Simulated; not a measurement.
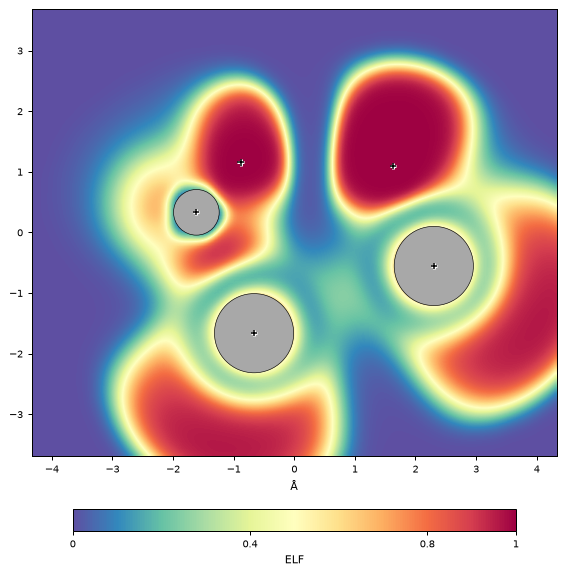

The electron localisation function on a plane through atoms (crosses mark nuclei in the plane; grey discs cover the cores).

The calculation used isolated molecule in a Gaussian basis; Kohn-Sham density functional theory, functional PBE0.

Candidates:
A. C$_{4}$H$_{9}$BrO
B. C$_{4}$H$_{7}$F$_{3}$Ge
C. CH$_{6}$Sn$_{2}$

Which candidate gave the map?

Candidate C: CH$_{6}$Sn$_{2}$ on the plane of atoms Sn3, C1 and H8, which holds C, Sn and H. C–Sn (2.21 Å): the ELF peaks at about 0.90 in the valence shell of C, 0.7 Å from its nucleus, and drops to about 0.20 between the two atoms. C–H (1.10 Å): the ELF climbs to about 1 towards the hydrogen, as it does in any bond to H (a covalent bond by its length).

Time and hardware: 3 timed runs behind this (inputs of 9 to 15 atoms) took 7.2 to 15 s of wall time each, on 1 to 4 threads of Arm Neoverse V1. The hosts were shared with other jobs. The program was a development build.
